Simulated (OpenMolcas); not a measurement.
# A workflow on triplet AlH2F

Wanted: a single-point energy (UHF/STO-3G), then a single-point energy (CASSCF(2,2)/STO-3G), then the energy (CASPT2(2,2)/STO-3G), then a single-point energy (SC-NEVPT2(2,2)/STO-3G), then the energy (MRCI(2,2)/STO-3G) of triplet AlH2F. 

The results are computed with OpenMolcas 26.06.

## (1) Starting point

The species is AlH2F (4 atoms), meant as a triplet with charge 0. SMILES of the parent species: `[H][Al]([H])[F]`. Geometry: a GFN2-xTB relaxation, a rough one for these elements and not checked as a minimum. That shape belongs to the parent species and isn't relaxed for this state.

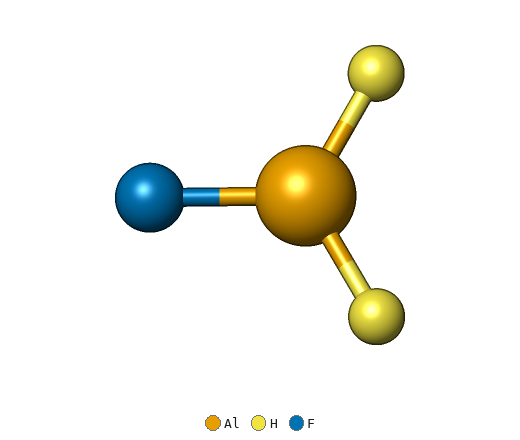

Viewed from a chosen angle; aluminium amber, hydrogen yellow, fluorine blue.

## (2) A single-point energy at UHF/STO-3G (run 1)

File step1.inp:

```
* AlFH2 Hartree-Fock
>>> EXPORT MOLCAS_PRINT=2

&GATEWAY
 BasLib
 $CurrDir
 Coord
 4
 angstrom
 Al       0.019600       0.032680       0.000940
 H        1.546910      -0.017870       0.014080
 H       -0.738990       1.358820      -0.019420
 F       -0.827520      -1.373630       0.004400
 Basis
 STO-3G
 Group
 NoSym

&SEWARD

&SCF
 UHF
 Spin
 3
 Scramble
 0.25
 PrOrbitals
 1 1
```

The basis set STO-3G is read from a file made from the Basis Set Exchange's data (not shown).

Started as:

```
$ export MOLCAS_MEM=1860
$ pymolcas step1.inp > step1.log
```

Log:

```text
--- Start Module: gateway ---
[...]
--- Stop Module: gateway /rc=_RC_ALL_IS_WELL_ ---
--- Start Module: seward ---
[...]
      Basis functions           16
--- Stop Module: seward /rc=_RC_ALL_IS_WELL_ ---
--- Start Module: scf ---
[...]
       Convergence after  77 Iterations
[...]
::    Total SCF energy                               -337.9461161332
[...]
      Total spin, S                                     1.0056482523
[...]
      Total electronic charge=   24.000000
      Total            charge=   -0.000000
[...]
      Dipole Moment (debye):
      Origin of the operator (angstrom)=   -0.2996   -0.4972    0.0022
                   X= -2.1191E+00               Y= -3.5178E+00               Z= -7.4888E-03           Total=  4.1067E+00
      Quadrupole Moment (debye*angstrom):
[...]
--- Stop Module: scf /rc=_RC_ALL_IS_WELL_ ---
[...]
```

Wall time 3.3 s (1 thread of Arm Neoverse V1, shared host); peak memory 0.37 GiB.

## (3) The energy at CASSCF(2,2)/STO-3G (run 2)

File step2.inp:

```
>>> EXPORT MOLCAS_PRINT=2
&GATEWAY
BasLib = $CurrDir
Coord
4
angstrom
Al       0.019600       0.032680       0.000940
H        1.546910      -0.017870       0.014080
H       -0.738990       1.358820      -0.019420
F       -0.827520      -1.373630       0.004400
Basis = STO-3G
Group = NoSym
&SEWARD
&RASSCF
FileOrb = $CurrDir/step1.UnaOrb
Spin = 3
Nactel = 2 0 0
Inactive = 11
Ras2 = 2
OrbListing = Nothing
```

The basis set STO-3G is read from a file made from the Basis Set Exchange's data (not shown).

Started as:

```
$ export MOLCAS_MEM=1860
$ pymolcas step2.inp > step2.log
```

Log:

```text
--- Start Module: gateway ---
[...]
--- Stop Module: gateway /rc=_RC_ALL_IS_WELL_ ---
--- Start Module: seward ---
[...]
      Basis functions           16
--- Stop Module: seward /rc=_RC_ALL_IS_WELL_ ---
--- Start Module: rasscf ---
[...]
      Number of active orbitals                  2
[...]
      Spin quantum number                      1.0
[...]
      Active orbitals                            2
[...]
      Number of CSFs                             1
[...]
      Number of root(s) required                 1
[...]
      Convergence after 13 iterations
[...]
      printout of CI-coefficients larger than  0.05 for root  1
      energy=    -337.943126
      conf/sym  11     Coeff  Weight
             1  uu   1.00000 1.00000
      Natural orbitals and occupation numbers for root  1
      sym 1:   1.000000   1.000000
      ************************************************************************************************************************
      *                                                    Final results                                                     *
[...]
::    RASSCF root number  1 Total energy:   -337.94312599
[...]
      Total electronic charge=   24.000000
      Total            charge=   -0.000000
[...]
      Dipole Moment (debye):
      Origin of the operator (angstrom)=   -0.2996   -0.4972    0.0022
                   X= -2.0884E+00               Y= -3.4670E+00               Z= -1.8059E-02           Total=  4.0475E+00
      Quadrupole Moment (debye*angstrom):
[...]
--- Stop Module: rasscf /rc=_RC_ALL_IS_WELL_ ---
[...]
```

Wall time 1.9 s (1 thread of Arm Neoverse V1, shared host); peak memory 0.37 GiB.

## (4) The energy at CASPT2(2,2)/STO-3G (run 3)

File step3.inp:

```
>>> EXPORT MOLCAS_PRINT=2
&GATEWAY
BasLib=$CurrDir
Coord
4
angstrom
Al       0.019600       0.032680       0.000940
H        1.546910      -0.017870       0.014080
H       -0.738990       1.358820      -0.019420
F       -0.827520      -1.373630       0.004400
Basis=STO-3G
Group=NoSym
&SEWARD
&RASSCF
FileOrb=$CurrDir/step2.RasOrb
Spin=3
Nactel=2 0 0
Inactive=11
Ras2=2
OrbListing=Nothing
&CASPT2
Imaginary=0.1
Frozen=6
```

The basis set STO-3G is read from a file made from the Basis Set Exchange's data (not shown).

Started as:

```
$ export MOLCAS_MEM=1860
$ pymolcas step3.inp > step3.log
```

Log:

```text
--- Start Module: gateway ---
[...]
--- Stop Module: gateway /rc=_RC_ALL_IS_WELL_ ---
[...]
      Basis functions           16
[...]
--- Start Module: rasscf ---
[...]
      Number of active orbitals                  2
[...]
      Spin quantum number                      1.0
[...]
      Active orbitals                            2
[...]
      Number of CSFs                             1
[...]
      Number of root(s) required                 1
[...]
      Convergence after  4 iterations
[...]
      printout of CI-coefficients larger than  0.05 for root  1
      energy=    -337.943126
      conf/sym  11     Coeff  Weight
             1  uu   1.00000 1.00000
      Natural orbitals and occupation numbers for root  1
      sym 1:   1.000000   1.000000
      ************************************************************************************************************************
      *                                                    Final results                                                     *
[...]
::    RASSCF root number  1 Total energy:   -337.94312599
[...]
      Total electronic charge=   24.000000
      Total            charge=   -0.000000
[...]
      Dipole Moment (debye):
      Origin of the operator (angstrom)=   -0.2996   -0.4972    0.0022
                   X= -2.0884E+00               Y= -3.4670E+00               Z= -1.8053E-02           Total=  4.0475E+00
      Quadrupole Moment (debye*angstrom):
[...]
--- Stop Module: rasscf /rc=_RC_ALL_IS_WELL_ ---
--- Start Module: caspt2 ---
[...]
 ###    WARNING: User changed nr of frozen orbitals.                         ###
 ###############################################################################
[...]
      E2 (Variational):          -0.0328929079
      Total energy:            -337.9760189022
[...]
      Reference weight:           0.98186
[...]
::    CASPT2 Root  1     Total energy:   -337.97601890
[...]
--- Stop Module: caspt2 /rc=_RC_ALL_IS_WELL_ ---
[...]
```

Run time: 1.9 s. Hardware: 1 thread of Arm Neoverse V1, shared host; peak memory 0.37 GiB.

## (5) A single-point energy at SC-NEVPT2(2,2)/STO-3G (run 4)

File step4.inp:

```
* AlFH2 NEVPT2

&GATEWAY
  BasLib = $CurrDir
  Coord
  4
  angstrom
  Al       0.019600       0.032680       0.000940
  H        1.546910      -0.017870       0.014080
  H       -0.738990       1.358820      -0.019420
  F       -0.827520      -1.373630       0.004400
  Basis = STO-3G
  Group = NoSym

&SEWARD

&RASSCF
  FileOrb = $CurrDir/step2.RasOrb
  Spin = 3
  Nactel = 2 0 0
  Inactive = 11
  Ras2 = 2
  OrbListing = Nothing

&CASPT2
  SC-NEVPT2
  Frozen = 6
```

The basis set STO-3G is read from a file made from the Basis Set Exchange's data (not shown).

Started as:

```
$ export MOLCAS_MEM=1860
$ pymolcas step4.inp > step4.log
```

Log:

```text
--- Start Module: gateway ---

                                              &GATEWAY

                       available to each process: 1.9 GB of memory, 1 thread

 Basis Set     1 Label: AL.STO-3G
 Basis set is read from library:.
 basistype.tbl is not found

 Basis Set     2 Label: H.STO-3G
 Basis set is read from library:.
 basistype.tbl is not found

 Basis Set     3 Label: F.STO-3G
 Basis set is read from library:.
 basistype.tbl is not found

++    Symmetry information:
      ---------------------

                    Character Table for C1

                             E
                    a        1  x, y, xy, Rz, z, xz, Ry, yz, Rx, I
--

++    Basis set information:
      ----------------------

      Basis set label: AL.STO-3G.........

[... 193 lines left out ...]
                                         RASSCF iterations: Energy and convergence statistics
[... 19 lines left out ...]
      printout of CI-coefficients larger than  0.05 for root  1
[... 4 lines left out ...]
      Natural orbitals and occupation numbers for root  1
[... 10 lines left out ...]
      RASSCF energy for state  1                   -337.94312599
[... 13 lines left out ...]
      Von Neumann Entropy (Root   1) =  1.00000
[... 57 lines left out ...]
      Spin density orbitals for root   1 are written to the SPDORB.1 file
[... 74 lines left out ...]
 Compute H0 matrices for state    1
[... 4 lines left out ...]
********************************************************************************
  NEVPT2 EQUATION SOLUTION
--------------------------------------------------------------------------------
 ###############################################################################
 ###    Location: AixRd                                                      ###
 ###    File: LUCIEX                                                         ###
 ###    Premature abort while reading buffer from disk                       ###
 ###    End of file reached                                                  ###
 ###############################################################################

--- Stop Module: caspt2 /rc=-6 ---

.########################.
.# Non-zero return code #.
.########################.

    Timing: Wall=1.52 User=1.15 System=0.36
```

Wall time 1.8 s (1 thread of Arm Neoverse V1, shared host); peak memory 0.37 GiB.

The run ended with an error.

## (6) The energy at MRCI(2,2)/STO-3G (run 5)

File step5.inp:

```
&GATEWAY
  BasLib = $CurrDir
  Coord
  4
  angstrom
  Al       0.019600       0.032680       0.000940
  H        1.546910      -0.017870       0.014080
  H       -0.738990       1.358820      -0.019420
  F       -0.827520      -1.373630       0.004400
  Basis = STO-3G
  Group = NoSym

&SEWARD

&RASSCF
  FileOrb = $CurrDir/step2.RasOrb
  Spin = 3
  Nactel = 2 0 0
  Inactive = 11
  Ras2 = 2
  OrbListing = Nothing

&MOTRA
  LumOrb
  Frozen = 6

&GUGA
  Electrons = 12
  Spin = 3
  Inactive = 5
  Active = 2
  CIAll = 1

&MRCI
  SDCI
```

The basis set STO-3G is read from a file made from the Basis Set Exchange's data (not shown).

Started as:

```
$ export MOLCAS_MEM=1860
$ pymolcas step5.inp > step5.log
```

Log:

```text
--- Start Module: gateway ---
[...]
--- Stop Module: gateway /rc=_RC_ALL_IS_WELL_ ---
[...]
      Basis functions           16
[...]
      Number of active orbitals                  2
[...]
      Spin quantum number                      1.0
[...]
      Active orbitals                            2
[...]
      Number of CSFs                             1
[...]
      Number of root(s) required                 1
[...]
      Convergence after  4 iterations
[...]
      printout of CI-coefficients larger than  0.05 for root  1
      energy=    -337.943126
      conf/sym  11     Coeff  Weight
             1  uu   1.00000 1.00000
      Natural orbitals and occupation numbers for root  1
      sym 1:   1.000000   1.000000
      ************************************************************************************************************************
      *                                                    Final results                                                     *
[...]
::    RASSCF root number  1 Total energy:   -337.94312599
[...]
      Dipole Moment (debye):
      Origin of the operator (angstrom)=   -0.2996   -0.4972    0.0022
                   X= -2.0884E+00               Y= -3.4670E+00               Z= -1.8053E-02           Total=  4.0475E+00
      Quadrupole Moment (debye*angstrom):
[...]
      *** WARNING: Default frozen orbitals is overwritten by user input.
      *** Default values:   3
[...]
--- Start Module: guga ---
[...]
--- Stop Module: guga /rc=_RC_ALL_IS_WELL_ ---
--- Start Module: mrci ---
[...]
       (But an ACPF correction will be computed)
       USE THE DEFAULT ACPF G-VALUE GFAC=  0.16666666666666666
[...]
                      CI ENERGY:  -337.99935966
[...]
                ACPF CORRECTION:    -0.00555694
[...]
      Total electronic charge=   24.000000
      Total            charge=   -0.000000
[...]
     ACPF CORRECTION:     -0.00555694
[...]
  CI State   1     Total energy:   -337.99935966     QDav:     -0.00680278     QACPF:     -0.00555694
[...]
--- Stop Module: mrci /rc=_RC_ALL_IS_WELL_ ---
[...]
```

Run time: 1.9 s. Hardware: 1 thread of Arm Neoverse V1, shared host; peak memory 0.37 GiB.

## (7) Summary of results

| quantity | value |
| --- | --- |
| run 1, UHF/STO-3G: total energy | -337.94612 Eh |
| run 1, UHF/STO-3G: dipole moment | 4.11 D |
| run 1, UHF/STO-3G: HOMO energy (highest over α and β) | 0.07 eV |
| run 1, UHF/STO-3G: LUMO energy (lowest over α and β) | 2.93 eV |
| run 1, UHF/STO-3G: ⟨S²⟩ | 2.017 |
| run 2, CASSCF(2,2)/STO-3G: total energy | -337.94313 Eh |
| run 2, CASSCF(2,2)/STO-3G: dipole moment (CASSCF density) | 4.05 D |
| run 3, CASPT2(2,2)/STO-3G: total energy | -337.97602 Eh |
| run 3, CASPT2(2,2)/STO-3G: dipole moment (CASSCF density) | 4.05 D |
| run 5, MRCI(2,2)/STO-3G: total energy | -337.99936 Eh |
| run 5, MRCI(2,2)/STO-3G: dipole moment (CASSCF density) | 4.05 D |
| run 4, SC-NEVPT2(2,2)/STO-3G | no result (crashed) |

What this shows: Mulliken charges (run 1, UHF/STO-3G) run from -0.26 on H2 to +0.37 on Al1; they depend strongly on the basis. Mulliken charges (run 2, CASSCF(2,2)/STO-3G) run from -0.26 on H2 to +0.37 on Al1. Mulliken charges (run 3, CASPT2(2,2)/STO-3G) of the CASSCF density run from -0.26 on H2 to +0.37 on Al1; they depend strongly on the basis. Mulliken charges (run 5, MRCI(2,2)/STO-3G) of the CASSCF density run from -0.26 on H2 to +0.37 on Al1; they depend strongly on the basis. 1 of the 5 runs did not end normally.
